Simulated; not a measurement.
**BSi₂H₅O: molecular dynamics (part 1 of 3)**

BSi₂H₅O, computed with RKS B3LYP-D4/def2-SVP.

It belongs to a series of runs on one base structure; here: dynamics from the highest image of the converged band. Figures and captions count atoms from 1; the log counts them from 0 in places.

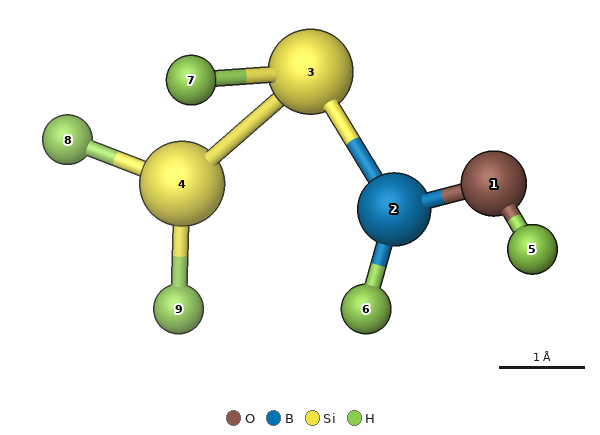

Figure 1. The structure as given in the input (ball-and-stick view, seen at a tilt; atoms are numbered from 1 in the order of the input). Bond lengths as drawn: B–H 1.22 Å, B–O 1.35 Å, B–Si 2.08 Å, H–O 0.97 Å, H–Si 1.50 to 1.58 Å and Si–Si 2.23 Å.

Input:
```yaml
crystal:
  periodic: [false, false, false]
  atoms:
    - { symbol: O, position_ang: [-0.217554, 2.090233, -1.488796] }
    - { symbol: B, position_ang: [-0.344229, 1.034555, -0.649207] }
    - { symbol: Si, position_ang: [1.39843, -0.05918, -0.366937] }
    - { symbol: Si, position_ang: [0.469027, -1.281138, 1.254595] }
    - { symbol: H, position_ang: [-1.033342, 2.602184, -1.581857] }
    - { symbol: H, position_ang: [-1.423867, 0.862476, -0.111056] }
    - { symbol: H, position_ang: [0.915237, -1.505731, -0.771853] }
    - { symbol: H, position_ang: [0.994014, -2.640177, 1.601712] }
    - { symbol: H, position_ang: [-0.757716, -1.103222, 2.1134] }
basis:
  gaussian: { orbitals: def2-SVP }
hamiltonian:
  xc: b3lyp
  dispersion: d4
md:
  timestep: 0.5
  n_steps: 200
  ensemble: nve
  temperature: 300.0
  initial_velocities: maxwell_boltzmann
  seed: 6663
```

Machine: 2 threads of AMD EPYC (Zen 5), 16 GiB of memory available, shared host.

Launched with:
```bash
dft run input.yaml --threads 2 --pin off --max-ram 3072MiB --backend cpu --events-out ev --progress --plain --runs-dir out
```

Log:
```
Engine: dft, x86_64-unknown-linux-gnu
Functional definition: B3LYP
  parameter a0 = 0.2
  parameter ax = 0.72
  parameter ac = 0.81
  exchange = (1 - a0 - ax)*slater_x + ax*b88_x + a0*exact_x
  correlation = (1 - ac)*vwn_rpa_c + ac*lyp_c
930 factors; integrals over basis functions are off by at most 2.7e-4 eV
mean field evaluation 1: about -18548.4277 eV, gradient 4.5e1 eV
mean field evaluation 2: about -18539.9546 eV, gradient 7.9e1 eV
mean field evaluation 4: about -18552.5174 eV, gradient 3.6e0 eV
mean field evaluation 8: about -18552.5857 eV, gradient 8.6e-2 eV
mean field evaluation 16: about -18552.5857 eV, gradient 5.6e-5 eV
mean field -18552.58574472 eV, -681.7949507240 hartree, gradient 5.6e-5 eV, S^2 0.000000; 0 other end points of the search recorded, 0 dependent functions left out
the calculation of the forces begins
reference -18552.58601083 eV, -681.7949605037 hartree; 23, 23 occupied and 66, 66 virtual orbitals, 930 factors
md step     0: t =     0.00 fs  T =   300.0 K  F+E_penalty+E_count = -18552.93732808 eV  E_kin = 0.271446 eV  conserved = -18552.66588208 eV  (26 SCF iters)
these checks for a lower state are left out or cut short: starts, cluster_reference, orbital_swaps, neighbouring_geometries, increment
930 factors; integrals over basis functions are off by at most 2.7e-4 eV
mean field -18552.58466667 eV, -681.7949111067 hartree, gradient 1.6e-5 eV, S^2 0.000000; 0 other end points of the search recorded, 0 dependent functions left out
the calculation of the forces begins
reference -18552.58493280 eV, -681.7949208866 hartree; 23, 23 occupied and 66, 66 virtual orbitals, 930 factors
md step     1: t =     0.50 fs  T =   298.5 K  F+E_penalty+E_count = -18552.93598754 eV  E_kin = 0.270133 eV  conserved = -18552.66585467 eV  (30 SCF iters, 3 dispersion substeps)
[... from here on the SCF iterations and repeated set-up lines of each step are left out, up to the last step ...]
md step     2: t =     1.00 fs  T =   293.8 K  F+E_penalty+E_count = -18552.93161129 eV  E_kin = 0.265808 eV  conserved = -18552.66580335 eV  (30 SCF iters, 3 dispersion substeps)
md step     3: t =     1.50 fs  T =   286.5 K  F+E_penalty+E_count = -18552.92496847 eV  E_kin = 0.259222 eV  conserved = -18552.66574629 eV  (30 SCF iters, 3 dispersion substeps)
md step     4: t =     2.00 fs  T =   277.6 K  F+E_penalty+E_count = -18552.91692492 eV  E_kin = 0.251223 eV  conserved = -18552.66570173 eV  (31 SCF iters, 3 dispersion substeps)
md step     5: t =     2.50 fs  T =   268.0 K  F+E_penalty+E_count = -18552.90817118 eV  E_kin = 0.242494 eV  conserved = -18552.66567685 eV  (31 SCF iters, 3 dispersion substeps)
md step     6: t =     3.00 fs  T =   258.0 K  F+E_penalty+E_count = -18552.89911002 eV  E_kin = 0.233444 eV  conserved = -18552.66566598 eV  (31 SCF iters, 3 dispersion substeps)
md step     7: t =     3.50 fs  T =   247.9 K  F+E_penalty+E_count = -18552.88993745 eV  E_kin = 0.224281 eV  conserved = -18552.66565627 eV  (31 SCF iters, 3 dispersion substeps)
md step     8: t =     4.00 fs  T =   237.8 K  F+E_penalty+E_count = -18552.88083180 eV  E_kin = 0.215195 eV  conserved = -18552.66563727 eV  (31 SCF iters, 3 dispersion substeps)
md step     9: t =     4.50 fs  T =   228.2 K  F+E_penalty+E_count = -18552.87210839 eV  E_kin = 0.206501 eV  conserved = -18552.66560762 eV  (25 SCF iters, 3 dispersion substeps)
md step    10: t =     5.00 fs  T =   219.6 K  F+E_penalty+E_count = -18552.86423935 eV  E_kin = 0.198664 eV  conserved = -18552.66557508 eV  (25 SCF iters, 3 dispersion substeps)
md step    11: t =     5.50 fs  T =   212.4 K  F+E_penalty+E_count = -18552.85773313 eV  E_kin = 0.192181 eV  conserved = -18552.66555223 eV  (25 SCF iters, 3 dispersion substeps)
md step    12: t =     6.00 fs  T =   207.1 K  F+E_penalty+E_count = -18552.85294294 eV  E_kin = 0.187393 eV  conserved = -18552.66554958 eV  (25 SCF iters, 3 dispersion substeps)
md step    13: t =     6.50 fs  T =   203.7 K  F+E_penalty+E_count = -18552.84990312 eV  E_kin = 0.184332 eV  conserved = -18552.66557095 eV  (25 SCF iters, 3 dispersion substeps)
md step    14: t =     7.00 fs  T =   201.9 K  F+E_penalty+E_count = -18552.84827105 eV  E_kin = 0.182660 eV  conserved = -18552.66561125 eV  (26 SCF iters, 3 dispersion substeps)
md step    15: t =     7.50 fs  T =   200.9 K  F+E_penalty+E_count = -18552.84740989 eV  E_kin = 0.181753 eV  conserved = -18552.66565684 eV  (26 SCF iters, 3 dispersion substeps)
md step    16: t =     8.00 fs  T =   199.9 K  F+E_penalty+E_count = -18552.84659935 eV  E_kin = 0.180908 eV  conserved = -18552.66569148 eV  (26 SCF iters, 3 dispersion substeps)
md step    17: t =     8.50 fs  T =   198.5 K  F+E_penalty+E_count = -18552.84530018 eV  E_kin = 0.179600 eV  conserved = -18552.66570055 eV  (26 SCF iters, 3 dispersion substeps)
md step    18: t =     9.00 fs  T =   196.4 K  F+E_penalty+E_count = -18552.84337377 eV  E_kin = 0.177694 eV  conserved = -18552.66567936 eV  (28 SCF iters, 3 dispersion substeps)
md step    19: t =     9.50 fs  T =   194.0 K  F+E_penalty+E_count = -18552.84114430 eV  E_kin = 0.175506 eV  conserved = -18552.66563822 eV  (25 SCF iters, 3 dispersion substeps)
md step    20: t =    10.00 fs  T =   191.9 K  F+E_penalty+E_count = -18552.83924699 eV  E_kin = 0.173650 eV  conserved = -18552.66559656 eV  (26 SCF iters, 3 dispersion substeps)
md step    21: t =    10.50 fs  T =   190.9 K  F+E_penalty+E_count = -18552.83832539 eV  E_kin = 0.172751 eV  conserved = -18552.66557422 eV  (25 SCF iters, 3 dispersion substeps)
md step    22: t =    11.00 fs  T =   191.4 K  F+E_penalty+E_count = -18552.83872761 eV  E_kin = 0.173147 eV  conserved = -18552.66558038 eV  (25 SCF iters, 3 dispersion substeps)
md step    23: t =    11.50 fs  T =   193.1 K  F+E_penalty+E_count = -18552.84036822 eV  E_kin = 0.174759 eV  conserved = -18552.66560896 eV  (25 SCF iters, 3 dispersion substeps)
md step    24: t =    12.00 fs  T =   195.8 K  F+E_penalty+E_count = -18552.84282036 eV  E_kin = 0.177176 eV  conserved = -18552.66564407 eV  (30 SCF iters, 3 dispersion substeps)
md step    25: t =    12.50 fs  T =   198.8 K  F+E_penalty+E_count = -18552.84555823 eV  E_kin = 0.179888 eV  conserved = -18552.66567056 eV  (30 SCF iters, 3 dispersion substeps)
md step    26: t =    13.00 fs  T =   201.7 K  F+E_penalty+E_count = -18552.84819221 eV  E_kin = 0.182511 eV  conserved = -18552.66568129 eV  (31 SCF iters, 3 dispersion substeps)
md step    27: t =    13.50 fs  T =   204.3 K  F+E_penalty+E_count = -18552.85057594 eV  E_kin = 0.184896 eV  conserved = -18552.66567959 eV  (31 SCF iters, 3 dispersion substeps)
md step    28: t =    14.00 fs  T =   206.8 K  F+E_penalty+E_count = -18552.85275584 eV  E_kin = 0.187081 eV  conserved = -18552.66567523 eV  (31 SCF iters, 3 dispersion substeps)
md step    29: t =    14.50 fs  T =   209.0 K  F+E_penalty+E_count = -18552.85482137 eV  E_kin = 0.189144 eV  conserved = -18552.66567755 eV  (31 SCF iters, 3 dispersion substeps)
md step    30: t =    15.00 fs  T =   211.2 K  F+E_penalty+E_count = -18552.85674924 eV  E_kin = 0.191057 eV  conserved = -18552.66569230 eV  (31 SCF iters, 3 dispersion substeps)
md step    31: t =    15.50 fs  T =   212.9 K  F+E_penalty+E_count = -18552.85831287 eV  E_kin = 0.192595 eV  conserved = -18552.66571831 eV  (31 SCF iters, 3 dispersion substeps)
md step    32: t =    16.00 fs  T =   213.7 K  F+E_penalty+E_count = -18552.85910090 eV  E_kin = 0.193353 eV  conserved = -18552.66574772 eV  (31 SCF iters, 3 dispersion substeps)
md step    33: t =    16.50 fs  T =   213.2 K  F+E_penalty+E_count = -18552.85864423 eV  E_kin = 0.192876 eV  conserved = -18552.66576866 eV  (31 SCF iters, 3 dispersion substeps)
md step    34: t =    17.00 fs  T =   210.9 K  F+E_penalty+E_count = -18552.85661019 eV  E_kin = 0.190842 eV  conserved = -18552.66576782 eV  (31 SCF iters, 3 dispersion substeps)
md step    35: t =    17.50 fs  T =   207.0 K  F+E_penalty+E_count = -18552.85299791 eV  E_kin = 0.187259 eV  conserved = -18552.66573937 eV  (30 SCF iters, 3 dispersion substeps)
md step    36: t =    18.00 fs  T =   201.7 K  F+E_penalty+E_count = -18552.84823418 eV  E_kin = 0.182546 eV  conserved = -18552.66568806 eV  (31 SCF iters, 3 dispersion substeps)
md step    37: t =    18.50 fs  T =   196.1 K  F+E_penalty+E_count = -18552.84310604 eV  E_kin = 0.177477 eV  conserved = -18552.66562861 eV  (31 SCF iters, 3 dispersion substeps)
md step    38: t =    19.00 fs  T =   191.1 K  F+E_penalty+E_count = -18552.83853128 eV  E_kin = 0.172951 eV  conserved = -18552.66558060 eV  (30 SCF iters, 3 dispersion substeps)
md step    39: t =    19.50 fs  T =   187.6 K  F+E_penalty+E_count = -18552.83525823 eV  E_kin = 0.169700 eV  conserved = -18552.66555838 eV  (26 SCF iters, 3 dispersion substeps)
md step    40: t =    20.00 fs  T =   185.8 K  F+E_penalty+E_count = -18552.83364503 eV  E_kin = 0.168081 eV  conserved = -18552.66556353 eV  (26 SCF iters, 3 dispersion substeps)
md step    41: t =    20.50 fs  T =   185.7 K  F+E_penalty+E_count = -18552.83363116 eV  E_kin = 0.168046 eV  conserved = -18552.66558497 eV  (26 SCF iters, 3 dispersion substeps)
md step    42: t =    21.00 fs  T =   187.1 K  F+E_penalty+E_count = -18552.83490109 eV  E_kin = 0.169294 eV  conserved = -18552.66560669 eV  (26 SCF iters, 3 dispersion substeps)
md step    43: t =    21.50 fs  T =   189.6 K  F+E_penalty+E_count = -18552.83712899 eV  E_kin = 0.171512 eV  conserved = -18552.66561650 eV  (26 SCF iters, 3 dispersion substeps)
md step    44: t =    22.00 fs  T =   192.9 K  F+E_penalty+E_count = -18552.84016692 eV  E_kin = 0.174555 eV  conserved = -18552.66561153 eV  (26 SCF iters, 3 dispersion substeps)
md step    45: t =    22.50 fs  T =   197.3 K  F+E_penalty+E_count = -18552.84409314 eV  E_kin = 0.178496 eV  conserved = -18552.66559699 eV  (26 SCF iters, 3 dispersion substeps)
md step    46: t =    23.00 fs  T =   202.9 K  F+E_penalty+E_count = -18552.84913001 eV  E_kin = 0.183547 eV  conserved = -18552.66558337 eV  (26 SCF iters, 3 dispersion substeps)
md step    47: t =    23.50 fs  T =   209.9 K  F+E_penalty+E_count = -18552.85549266 eV  E_kin = 0.189914 eV  conserved = -18552.66557874 eV  (25 SCF iters, 3 dispersion substeps)
md step    48: t =    24.00 fs  T =   218.5 K  F+E_penalty+E_count = -18552.86325756 eV  E_kin = 0.197672 eV  conserved = -18552.66558599 eV  (25 SCF iters, 3 dispersion substeps)
md step    49: t =    24.50 fs  T =   228.4 K  F+E_penalty+E_count = -18552.87230832 eV  E_kin = 0.206705 eV  conserved = -18552.66560329 eV  (31 SCF iters, 3 dispersion substeps)
md step    50: t =    25.00 fs  T =   239.6 K  F+E_penalty+E_count = -18552.88237564 eV  E_kin = 0.216753 eV  conserved = -18552.66562221 eV  (31 SCF iters, 3 dispersion substeps)
md step    51: t =    25.50 fs  T =   251.5 K  F+E_penalty+E_count = -18552.89316400 eV  E_kin = 0.227531 eV  conserved = -18552.66563285 eV  (31 SCF iters, 3 dispersion substeps)
md step    52: t =    26.00 fs  T =   264.0 K  F+E_penalty+E_count = -18552.90450497 eV  E_kin = 0.238877 eV  conserved = -18552.66562818 eV  (31 SCF iters, 3 dispersion substeps)
md step    53: t =    26.50 fs  T =   277.2 K  F+E_penalty+E_count = -18552.91646373 eV  E_kin = 0.250855 eV  conserved = -18552.66560882 eV  (31 SCF iters, 3 dispersion substeps)
md step    54: t =    27.00 fs  T =   291.5 K  F+E_penalty+E_count = -18552.92932689 eV  E_kin = 0.263742 eV  conserved = -18552.66558519 eV  (31 SCF iters, 3 dispersion substeps)
md step    55: t =    27.50 fs  T =   307.1 K  F+E_penalty+E_count = -18552.94344668 eV  E_kin = 0.277874 eV  conserved = -18552.66557230 eV  (31 SCF iters, 3 dispersion substeps)
md step    56: t =    28.00 fs  T =   324.3 K  F+E_penalty+E_count = -18552.95900654 eV  E_kin = 0.293424 eV  conserved = -18552.66558301 eV  (31 SCF iters, 3 dispersion substeps)
md step    57: t =    28.50 fs  T =   342.8 K  F+E_penalty+E_count = -18552.97583143 eV  E_kin = 0.310213 eV  conserved = -18552.66561847 eV  (31 SCF iters, 3 dispersion substeps)
md step    58: t =    29.00 fs  T =   362.2 K  F+E_penalty+E_count = -18552.99337210 eV  E_kin = 0.327705 eV  conserved = -18552.66566733 eV  (31 SCF iters, 3 dispersion substeps)
md step    59: t =    29.50 fs  T =   381.5 K  F+E_penalty+E_count = -18553.01088739 eV  E_kin = 0.345177 eV  conserved = -18552.66571028 eV  (31 SCF iters, 3 dispersion substeps)
md step    60: t =    30.00 fs  T =   400.1 K  F+E_penalty+E_count = -18553.02773598 eV  E_kin = 0.362005 eV  conserved = -18552.66573094 eV  (28 SCF iters, 3 dispersion substeps)
md step    61: t =    30.50 fs  T =   417.6 K  F+E_penalty+E_count = -18553.04362213 eV  E_kin = 0.377897 eV  conserved = -18552.66572510 eV  (31 SCF iters, 3 dispersion substeps)
md step    62: t =    31.00 fs  T =   434.3 K  F+E_penalty+E_count = -18553.05867277 eV  E_kin = 0.392974 eV  conserved = -18552.66569917 eV  (31 SCF iters, 3 dispersion substeps)
md step    63: t =    31.50 fs  T =   450.6 K  F+E_penalty+E_count = -18553.07333496 eV  E_kin = 0.407668 eV  conserved = -18552.66566741 eV  (30 SCF iters, 3 dispersion substeps)
md step    64: t =    32.00 fs  T =   467.0 K  F+E_penalty+E_count = -18553.08815403 eV  E_kin = 0.422508 eV  conserved = -18552.66564561 eV  (31 SCF iters, 3 dispersion substeps)
md step    65: t =    32.50 fs  T =   484.0 K  F+E_penalty+E_count = -18553.10353480 eV  E_kin = 0.437892 eV  conserved = -18552.66564232 eV  (30 SCF iters, 3 dispersion substeps)
md step    66: t =    33.00 fs  T =   501.7 K  F+E_penalty+E_count = -18553.11958864 eV  E_kin = 0.453928 eV  conserved = -18552.66566031 eV  (30 SCF iters, 3 dispersion substeps)
md step    67: t =    33.50 fs  T =   519.9 K  F+E_penalty+E_count = -18553.13610381 eV  E_kin = 0.470412 eV  conserved = -18552.66569155 eV  (31 SCF iters, 3 dispersion substeps)
md step    68: t =    34.00 fs  T =   538.2 K  F+E_penalty+E_count = -18553.15266232 eV  E_kin = 0.486939 eV  conserved = -18552.66572327 eV  (30 SCF iters, 3 dispersion substeps)
md step    69: t =    34.50 fs  T =   556.0 K  F+E_penalty+E_count = -18553.16884609 eV  E_kin = 0.503105 eV  conserved = -18552.66574143 eV  (30 SCF iters, 3 dispersion substeps)
md step    70: t =    35.00 fs  T =   573.3 K  F+E_penalty+E_count = -18553.18445291 eV  E_kin = 0.518714 eV  conserved = -18552.66573859 eV  (30 SCF iters, 3 dispersion substeps)
md step    71: t =    35.50 fs  T =   590.1 K  F+E_penalty+E_count = -18553.19960984 eV  E_kin = 0.533891 eV  conserved = -18552.66571863 eV  (30 SCF iters, 3 dispersion substeps)
md step    72: t =    36.00 fs  T =   606.8 K  F+E_penalty+E_count = -18553.21470774 eV  E_kin = 0.549011 eV  conserved = -18552.66569662 eV  (30 SCF iters, 3 dispersion substeps)
md step    73: t =    36.50 fs  T =   623.9 K  F+E_penalty+E_count = -18553.23016604 eV  E_kin = 0.564475 eV  conserved = -18552.66569074 eV  (31 SCF iters, 3 dispersion substeps)
md step    74: t =    37.00 fs  T =   641.5 K  F+E_penalty+E_count = -18553.24615005 eV  E_kin = 0.580438 eV  conserved = -18552.66571184 eV  (30 SCF iters, 3 dispersion substeps)
md step    75: t =    37.50 fs  T =   659.4 K  F+E_penalty+E_count = -18553.26240971 eV  E_kin = 0.596655 eV  conserved = -18552.66575475 eV  (31 SCF iters, 3 dispersion substeps)
md step    76: t =    38.00 fs  T =   677.0 K  F+E_penalty+E_count = -18553.27835257 eV  E_kin = 0.612551 eV  conserved = -18552.66580120 eV  (29 SCF iters, 3 dispersion substeps)
md step    77: t =    38.50 fs  T =   693.5 K  F+E_penalty+E_count = -18553.29331373 eV  E_kin = 0.627482 eV  conserved = -18552.66583207 eV  (29 SCF iters, 3 dispersion substeps)
md step    78: t =    39.00 fs  T =   708.5 K  F+E_penalty+E_count = -18553.30686055 eV  E_kin = 0.641025 eV  conserved = -18552.66583523 eV  (29 SCF iters, 3 dispersion substeps)
md step    79: t =    39.50 fs  T =   721.9 K  F+E_penalty+E_count = -18553.31897680 eV  E_kin = 0.653165 eV  conserved = -18552.66581210 eV  (27 SCF iters, 3 dispersion substeps)
md step    80: t =    40.00 fs  T =   734.1 K  F+E_penalty+E_count = -18553.33004283 eV  E_kin = 0.664268 eV  conserved = -18552.66577445 eV  (29 SCF iters, 3 dispersion substeps)
md step    81: t =    40.50 fs  T =   745.9 K  F+E_penalty+E_count = -18553.34064943 eV  E_kin = 0.674910 eV  conserved = -18552.66573975 eV  (29 SCF iters, 3 dispersion substeps)
md step    82: t =    41.00 fs  T =   757.7 K  F+E_penalty+E_count = -18553.35133597 eV  E_kin = 0.685614 eV  conserved = -18552.66572174 eV  (31 SCF iters, 3 dispersion substeps)
md step    83: t =    41.50 fs  T =   769.9 K  F+E_penalty+E_count = -18553.36236828 eV  E_kin = 0.696641 eV  conserved = -18552.66572763 eV  (31 SCF iters, 3 dispersion substeps)
md step    84: t =    42.00 fs  T =   782.3 K  F+E_penalty+E_count = -18553.37362653 eV  E_kin = 0.707871 eV  conserved = -18552.66575544 eV  (30 SCF iters, 3 dispersion substeps)
md step    85: t =    42.50 fs  T =   794.5 K  F+E_penalty+E_count = -18553.38463894 eV  E_kin = 0.718844 eV  conserved = -18552.66579512 eV  (30 SCF iters, 3 dispersion substeps)
md step    86: t =    43.00 fs  T =   805.6 K  F+E_penalty+E_count = -18553.39474274 eV  E_kin = 0.728911 eV  conserved = -18552.66583200 eV  (31 SCF iters, 3 dispersion substeps)
md step    87: t =    43.50 fs  T =   815.0 K  F+E_penalty+E_count = -18553.40330928 eV  E_kin = 0.737455 eV  conserved = -18552.66585402 eV  (30 SCF iters, 3 dispersion substeps)
md step    88: t =    44.00 fs  T =   822.3 K  F+E_penalty+E_count = -18553.40993334 eV  E_kin = 0.744076 eV  conserved = -18552.66585729 eV  (30 SCF iters, 3 dispersion substeps)
md step    89: t =    44.50 fs  T =   827.4 K  F+E_penalty+E_count = -18553.41449758 eV  E_kin = 0.748650 eV  conserved = -18552.66584777 eV  (30 SCF iters, 3 dispersion substeps)
md step    90: t =    45.00 fs  T =   830.3 K  F+E_penalty+E_count = -18553.41708244 eV  E_kin = 0.751244 eV  conserved = -18552.66583821 eV  (30 SCF iters, 3 dispersion substeps)
md step    91: t =    45.50 fs  T =   831.0 K  F+E_penalty+E_count = -18553.41777907 eV  E_kin = 0.751940 eV  conserved = -18552.66583910 eV  (30 SCF iters, 3 dispersion substeps)
md step    92: t =    46.00 fs  T =   829.6 K  F+E_penalty+E_count = -18553.41653406 eV  E_kin = 0.750683 eV  conserved = -18552.66585114 eV  (30 SCF iters, 3 dispersion substeps)
md step    93: t =    46.50 fs  T =   825.9 K  F+E_penalty+E_count = -18553.41313857 eV  E_kin = 0.747273 eV  conserved = -18552.66586596 eV  (30 SCF iters, 3 dispersion substeps)
md step    94: t =    47.00 fs  T =   819.5 K  F+E_penalty+E_count = -18553.40736959 eV  E_kin = 0.741500 eV  conserved = -18552.66587008 eV  (29 SCF iters, 3 dispersion substeps)
md step    95: t =    47.50 fs  T =   810.5 K  F+E_penalty+E_count = -18553.39919600 eV  E_kin = 0.733342 eV  conserved = -18552.66585376 eV  (30 SCF iters, 3 dispersion substeps)
md step    96: t =    48.00 fs  T =   799.2 K  F+E_penalty+E_count = -18553.38891600 eV  E_kin = 0.723098 eV  conserved = -18552.66581754 eV  (30 SCF iters, 3 dispersion substeps)
md step    97: t =    48.50 fs  T =   786.2 K  F+E_penalty+E_count = -18553.37714208 eV  E_kin = 0.711370 eV  conserved = -18552.66577191 eV  (29 SCF iters, 3 dispersion substeps)
md step    98: t =    49.00 fs  T =   772.4 K  F+E_penalty+E_count = -18553.36464120 eV  E_kin = 0.698910 eV  conserved = -18552.66573112 eV  (27 SCF iters, 3 dispersion substeps)
md step    99: t =    49.50 fs  T =   758.6 K  F+E_penalty+E_count = -18553.35210877 eV  E_kin = 0.686401 eV  conserved = -18552.66570785 eV  (30 SCF iters, 3 dispersion substeps)
md step   100: t =    50.00 fs  T =   745.2 K  F+E_penalty+E_count = -18553.33996682 eV  E_kin = 0.674258 eV  conserved = -18552.66570901 eV  (30 SCF iters, 3 dispersion substeps)
```

The B3LYP-D4/def2-SVP dynamics run behind this (9 atoms in its input) took 2.3 min (wall time) on 2 threads of AMD EPYC 9R45 (Zen 5). The machine was shared, so the time is rough. The program was a development build.
